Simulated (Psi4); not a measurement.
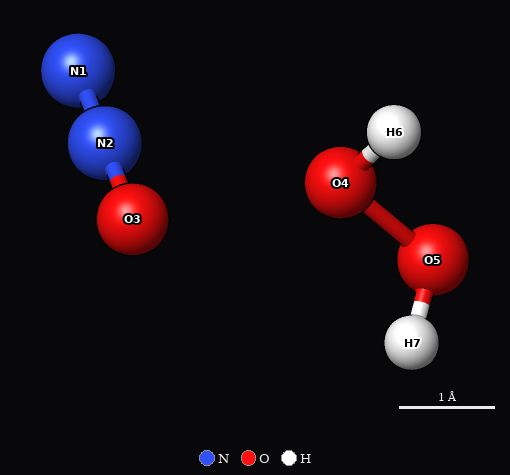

*The structure (ball-and-stick view, seen at a tilt; atoms are numbered from 1 in the order of the input).*

# Interaction calculation, with input and output: N2H2O3 (part 1 of 2)

N2H2O3, computed with SAPT0-D3BJ/aug-cc-pVTZ, RHF (Psi4 1.11).

Input file (job.py)
```python
import psi4

psi4.set_memory(1600000000)
psi4.set_num_threads(1)
psi4.set_output_file('output.dat', False)

molecule = psi4.geometry("""
0 1
N     -0.511700     1.001300    -0.167900
N     -0.008400     0.016500    -0.002800
O      0.520100    -1.017800     0.170700
--
0 1
O      3.240700    -1.151930     0.343590
O      3.589580    -1.590260    -0.967270
H      4.097650    -0.856680     0.674730
H      3.432450    -2.539490    -0.893390
symmetry c1
no_reorient
no_com
""")

psi4.set_options({
    'basis': 'aug-cc-pVTZ',
    'reference': 'rhf',
    'scf_type': 'df',
    'freeze_core': 'true',
})

e, wfn = psi4.energy("sapt0-d3bj", molecule=molecule, return_wfn=True)
print(f'sapt0-d3bj energy: {e:.10f} Eh')
```

Run as:
```bash
python job.py
```

What the program printed
```
Psi4 1.11 release

   => Loading Basis Set <=

    Name: AUG-CC-PVTZ
    Role: ORBITAL
    Keyword: BASIS

   => Loading Basis Set <=

    Name: AUG-CC-PVTZ
    Role: ORBITAL
    Keyword: BASIS

  //>>>>>>>>>>>>>>>>>>>>>>>>>>>>>>>>>>>//
  //              Dimer HF             //
  //<<<<<<<<<<<<<<<<<<<<<<<<<<<<<<<<<<<//

   => Loading Basis Set <=

    Name: AUG-CC-PVTZ
    Role: ORBITAL
    Keyword: BASIS

         ---------------------------------------------------------
                                   SCF
                              RHF Reference
                        1 Threads,   1525 MiB Core
         ---------------------------------------------------------

  ==> Geometry <==

    Molecular point group: c1
    Full point group: C1

    Geometry (in Angstrom), charge = 0, multiplicity = 1:

       Center              X                  Y                   Z               Mass
    ------------   -----------------  -----------------  -----------------  -----------------
         N           -0.511700000000     1.001300000000    -0.167900000000    14.003074004430
         N           -0.008400000000     0.016500000000    -0.002800000000    14.003074004430
         O            0.520100000000    -1.017800000000     0.170700000000    15.994914619570
         O            3.240700000000    -1.151930000000     0.343590000000    15.994914619570
         O            3.589580000000    -1.590260000000    -0.967270000000    15.994914619570
         H            4.097650000000    -0.856680000000     0.674730000000     1.007825032230
         H            3.432450000000    -2.539490000000    -0.893390000000     1.007825032230

  Running in c1 symmetry.

  Rotational constants: A =      0.49763  B =      0.03300  C =      0.03280 [cm^-1]
  Rotational constants: A =  14918.55516  B =    989.26738  C =    983.22182 [MHz]
  Nuclear repulsion =  155.444875351656776

  Charge       = 0
  Multiplicity = 1
  Electrons    = 40
  Nalpha       = 20
  Nbeta        = 20

  ==> Algorithm <==

  SCF Algorithm Type is DF.
  DIIS enabled.
  MOM disabled.
  Fractional occupation disabled.
  Guess Type is SAD.
  Energy threshold   = 1.00e-08
  Density threshold  = 1.00e-08
  Integral threshold = 1.00e-12

  ==> Primary Basis <==

  Basis Set: AUG-CC-PVTZ
    Blend: AUG-CC-PVTZ
    Number of shells: 88
    Number of basis functions: 276
    Number of Cartesian functions: 325
    Spherical Harmonics?: true
    Max angular momentum: 3

   => Loading Basis Set <=

    Name: (AUG-CC-PVTZ AUX)
    Role: JKFIT
    Keyword: DF_BASIS_SCF

  ==> Integral Setup <==

  DFHelper Memory: AOs need 0.345 GiB; user supplied 1.118 GiB.
  SCF_SUBTYPE=INCORE selected. In-core MEM_DF algorithm will be used.
  Using in-core AOs.

  ==> MemDFJK: Density-Fitted J/K Matrices <==

    J tasked:                   Yes
    K tasked:                   Yes
    wK tasked:                   No
    Memory [MiB]:              1144
    Algorithm:                 Core
    Schwarz Cutoff:           1E-12
    Mask sparsity (%):       5.9914
    Fitting Condition:        1E-10

   => Auxiliary Basis Set <=

  Basis Set: (AUG-CC-PVTZ AUX)
    Blend: AUG-CC-PVTZ-JKFIT
    Number of shells: 178
    Number of basis functions: 612
    Number of Cartesian functions: 765
    Spherical Harmonics?: true
    Max angular momentum: 4

  Minimum eigenvalue in the overlap matrix is 4.2003364700E-05.
  Reciprocal condition number of the overlap matrix is 4.8848257543E-06.
    Using symmetric orthogonalization.

  ==> Pre-Iterations <==

  SCF Guess: Superposition of Atomic Densities via on-the-fly atomic UHF (no occupation information).

   -------------------------
    Irrep   Nso     Nmo
   -------------------------
     A        276     276
   -------------------------
    Total     276     276
   -------------------------

  ==> Iterations <==

                           Total Energy        Delta E     RMS |[F,P]|

   @DF-RHF iter SAD:  -333.17684410109325   -3.33177e+02   0.00000e+00
   @DF-RHF iter   1:  -334.46647538063206   -1.28963e+00   2.05289e-03 ADIIS/DIIS
   @DF-RHF iter   2:  -334.54347863578289   -7.70033e-02   1.37875e-03 ADIIS/DIIS
   @DF-RHF iter   3:  -334.58935289987181   -4.58743e-02   2.43891e-04 ADIIS/DIIS
   @DF-RHF iter   4:  -334.59123744051118   -1.88454e-03   1.11572e-04 ADIIS/DIIS
   @DF-RHF iter   5:  -334.59164641053763   -4.08970e-04   4.06396e-05 DIIS
   @DF-RHF iter   6:  -334.59173184857286   -8.54380e-05   1.56441e-05 DIIS
   @DF-RHF iter   7:  -334.59174402973252   -1.21812e-05   4.67893e-06 DIIS
   @DF-RHF iter   8:  -334.59174568455103   -1.65482e-06   1.34625e-06 DIIS
   @DF-RHF iter   9:  -334.59174583021860   -1.45668e-07   4.24987e-07 DIIS
   @DF-RHF iter  10:  -334.59174584809080   -1.78722e-08   2.47958e-07 DIIS
   @DF-RHF iter  11:  -334.59174585409363   -6.00284e-09   1.10266e-07 DIIS
   @DF-RHF iter  12:  -334.59174585636697   -2.27334e-09   2.74847e-08 DIIS
   @DF-RHF iter  13:  -334.59174585648913   -1.22157e-10   8.71507e-09 DIIS
  Energy and wave function converged.

  ==> Post-Iterations <==

    Orbital Energies [Eh]
    ---------------------

    Doubly Occupied:

       1A    -20.642112     2A    -20.627739     3A    -20.626576
       4A    -15.831276     5A    -15.679934     6A     -1.609096
       7A     -1.484148     8A     -1.417618     9A     -1.207861
      10A     -0.820175    11A     -0.756316    12A     -0.755500
      13A     -0.717299    14A     -0.710165    15A     -0.684809
      16A     -0.613820    17A     -0.513300    18A     -0.483663
      19A     -0.477954    20A     -0.472172

    Virtual:

      21A      0.031922    22A      0.042576    23A      0.077137
      24A      0.096996    25A      0.112174    26A      0.118681
      27A      0.123956    28A      0.150165    29A      0.151952
      30A      0.161183    31A      0.164664    32A      0.167138
      33A      0.180303    34A      0.182239    35A      0.197888
      36A      0.211081    37A      0.219825    38A      0.235654
      39A      0.255975    40A      0.259862    41A      0.279161
      42A      0.289428    43A      0.301162    44A      0.319281
      45A      0.331204    46A      0.340086    47A      0.352459
      48A      0.360109    49A      0.375598    50A      0.391309
      51A      0.392223    52A      0.432701    53A      0.444986
      54A      0.462910    55A      0.473599    56A      0.490374
      57A      0.521969    58A      0.546917    59A      0.564124
      60A      0.581581    61A      0.590267    62A      0.612446
      63A      0.639200    64A      0.651487    65A      0.668060
      66A      0.681411    67A      0.725590    68A      0.738254
      69A      0.762507    70A      0.766077    71A      0.781984
      72A      0.784699    73A      0.802861    74A      0.804731
      75A      0.814266    76A      0.828595    77A      0.843300
      78A      0.868538    79A      0.874640    80A      0.881750
      81A      0.902207    82A      0.910818    83A      0.943084
      84A      0.968359    85A      0.975604    86A      0.989889
      87A      1.006348    88A      1.021656    89A      1.031421
      90A      1.040070    91A      1.054153    92A      1.071779
      93A      1.076986    94A      1.084376    95A      1.136829
      96A      1.156804    97A      1.171516    98A      1.214538
      99A      1.256144   100A      1.262562   101A      1.317946
     102A      1.338162   103A      1.350452   104A      1.353306
     105A      1.359286   106A      1.381260   107A      1.408308
     108A      1.412889   109A      1.418886   110A      1.436163
     111A      1.460377   112A      1.502842   113A      1.537755
     114A      1.560350   115A      1.567174   116A      1.579691
     117A      1.594056   118A      1.622389   119A      1.637539
     120A      1.659724   121A      1.683266   122A      1.724883
     123A      1.755668   124A      1.824868   125A      1.850020
     126A      1.867849   127A      1.915076   128A      1.932590
     129A      1.940715   130A      1.965602   131A      1.967622
     132A      2.022629   133A      2.049474   134A      2.138076
     135A      2.143688   136A      2.191882   137A      2.198274
     138A      2.240063   139A      2.246511   140A      2.254171
     141A      2.261022   142A      2.268829   143A      2.280486
     144A      2.314540   145A      2.347169   146A      2.372084
     147A      2.399735   148A      2.432183   149A      2.455722
     150A      2.470628   151A      2.503366   152A      2.521139
     153A      2.536244   154A      2.554985   155A      2.577982
     156A      2.614038   157A      2.644868   158A      2.696160
     159A      2.717828   160A      2.775985   161A      2.784505
     162A      2.818224   163A      2.839473   164A      2.851767
     165A      2.938584   166A      2.954307   167A      2.967780
     168A      3.000577   169A      3.003175   170A      3.045071
     171A      3.065900   172A      3.110741   173A      3.216593
     174A      3.240068   175A      3.272986   176A      3.339575
     177A      3.403916   178A      3.743966   179A      3.762374
     180A      3.794841   181A      3.805531   182A      3.922099
     183A      4.133121   184A      4.206364   185A      4.225631
     186A      4.256135   187A      4.327762   188A      4.357280
     189A      4.385474   190A      4.433154   191A      4.440483
     192A      4.445574   193A      4.462315   194A      4.492027
     195A      4.507346   196A      4.543245   197A      4.605702
     198A      4.618740   199A      4.632206   200A      4.655922
     201A      4.671865   202A      4.723176   203A      4.770280
     204A      4.815109   205A      4.925367   206A      4.931323
     207A      4.943011   208A      4.965015   209A      4.970879
     210A      5.005001   211A      5.011263   212A      5.044092
     213A      5.102241   214A      5.219966   215A      5.245148
     216A      5.286985   217A      5.290501   218A      5.327611
     219A      5.334117   220A      5.418501   221A      5.423031
     222A      5.459020   223A      5.473151   224A      5.649794
     225A      5.669894   226A      5.701107   227A      5.740893
     228A      5.883165   229A      6.169685   230A      6.242149
     231A      6.408756   232A      6.424388   233A      6.473023
     234A      6.535092   235A      6.567898   236A      6.599678
     237A      6.635377   238A      6.670909   239A      6.734322
     240A      6.748718   241A      6.792277   242A      6.881037
     243A      6.890279   244A      6.977078   245A      6.978763
     246A      7.036603   247A      7.128945   248A      7.208794
     249A      7.236494   250A      7.258688   251A      7.269440
     252A      7.282074   253A      7.301161   254A      7.325404
     255A      7.331232   256A      7.354855   257A      7.393850
     258A      7.503809   259A      7.581111   260A      7.624990
     261A      7.640612   262A      7.720753   263A      7.838643
     264A      7.873220   265A      8.074471   266A      8.209605
     267A      8.237101   268A      8.265647   269A      8.522065
     270A      8.619973   271A      8.786220   272A     13.649580
     273A     14.503107   274A     15.461443   275A     16.474537
     276A     20.379374

    Final Occupation by Irrep:
              A
    DOCC [    20 ]
    NA   [    20 ]
    NB   [    20 ]

  @DF-RHF Final Energy:  -334.59174585648913

   => Energetics <=

    Nuclear Repulsion Energy =            155.4448753516567763
    One-Electron Energy =                -767.8101776757407606
    Two-Electron Energy =                 277.7735564675949149
    Total Energy =                       -334.5917458564891263

Computation Completed

Properties will be evaluated at   0.000000,   0.000000,   0.000000 [a0]

Properties computed using the SCF density matrix

 Multipole Moments:

 ------------------------------------------------------------------------------------
     Multipole            Electronic (a.u.)      Nuclear  (a.u.)        Total (a.u.)
 ------------------------------------------------------------------------------------

 L = 1.  Multiply by 2.5417464519 to convert [e a0] to [Debye]
 Dipole X            :       -118.0347627          118.4715417            0.4367790
 Dipole Y            :         49.4851764          -49.7970991           -0.3119227
 Dipole Z            :          9.7841899           -9.5193064            0.2648835
 Magnitude           :                                                    0.5985273

 ------------------------------------------------------------------------------------

	total time  =         10 seconds =       0.17 minutes

  //>>>>>>>>>>>>>>>>>>>>>>>>>>>>>>>>>>>//
  //            Monomer A HF           //
  //<<<<<<<<<<<<<<<<<<<<<<<<<<<<<<<<<<<//

  ==> Geometry <==

    Molecular point group: c1
    Full point group: C1

    Geometry (in Angstrom), charge = 0, multiplicity = 1:

       Center              X                  Y                   Z               Mass
    ------------   -----------------  -----------------  -----------------  -----------------
         N           -0.511700000000     1.001300000000    -0.167900000000    14.003074004430
         N           -0.008400000000     0.016500000000    -0.002800000000    14.003074004430
         O            0.520100000000    -1.017800000000     0.170700000000    15.994914619570
      Gh(O)           3.240700000000    -1.151930000000     0.343590000000    15.994914619570
      Gh(O)           3.589580000000    -1.590260000000    -0.967270000000    15.994914619570
      Gh(H)           4.097650000000    -0.856680000000     0.674730000000     1.007825032230
      Gh(H)           3.432450000000    -2.539490000000    -0.893390000000     1.007825032230

  Running in c1 symmetry.

  Rotational constants: A =      0.49763  B =      0.03300  C =      0.03280 [cm^-1]
  Rotational constants: A =  14918.55516  B =    989.26738  C =    983.22182 [MHz]
  Nuclear repulsion =   61.347861729966482

  Charge       = 0
  Multiplicity = 1
  Electrons    = 22
  Nalpha       = 11
  Nbeta        = 11

  ==> Iterations <==

                           Total Energy        Delta E     RMS |[F,P]|

   @DF-RHF iter SAD:  -183.13953192651820   -1.83140e+02   0.00000e+00
   @DF-RHF iter   1:  -183.67925555873242   -5.39724e-01   1.63105e-03 ADIIS/DIIS
   @DF-RHF iter   2:  -183.71094156951381   -3.16860e-02   1.30083e-03 ADIIS/DIIS
   @DF-RHF iter   3:  -183.75296594826722   -4.20244e-02   1.41653e-04 ADIIS/DIIS
   @DF-RHF iter   4:  -183.75371981600981   -7.53868e-04   1.06075e-04 ADIIS/DIIS
   @DF-RHF iter   5:  -183.75406647630996   -3.46660e-04   2.24860e-05 DIIS
   @DF-RHF iter   6:  -183.75411715778571   -5.06815e-05   6.76085e-06 DIIS
   @DF-RHF iter   7:  -183.75412064803578   -3.49025e-06   1.39353e-06 DIIS
   @DF-RHF iter   8:  -183.75412073070902   -8.26732e-08   2.39694e-07 DIIS
   @DF-RHF iter   9:  -183.75412073344717   -2.73815e-09   4.73273e-08 DIIS
   @DF-RHF iter  10:  -183.75412073358444   -1.37277e-10   1.38364e-08 DIIS
   @DF-RHF iter  11:  -183.75412073359425   -9.80549e-12   2.44832e-09 DIIS
  Energy and wave function converged.

  ==> Post-Iterations <==

    Final Occupation by Irrep:
              A
    DOCC [    11 ]
    NA   [    11 ]
    NB   [    11 ]

  @DF-RHF Final Energy:  -183.75412073359425

   => Energetics <=

    Nuclear Repulsion Energy =             61.3478617299664819
    One-Electron Energy =                -371.5946800814984385
    Two-Electron Energy =                 126.4926976179376936
    Total Energy =                       -183.7541207335942488

Computation Completed

Properties will be evaluated at   0.000000,   0.000000,   0.000000 [a0]

Properties computed using the SCF density matrix

 Multipole Moments:

 ------------------------------------------------------------------------------------
     Multipole            Electronic (a.u.)      Nuclear  (a.u.)        Total (a.u.)
 ------------------------------------------------------------------------------------
```

The Psi4 run behind this (7 atoms in its input) needed 42 s on one thread of Intel Xeon Platinum 8259CL (Skylake/Cascade Lake). The host was shared, so the time is rough.
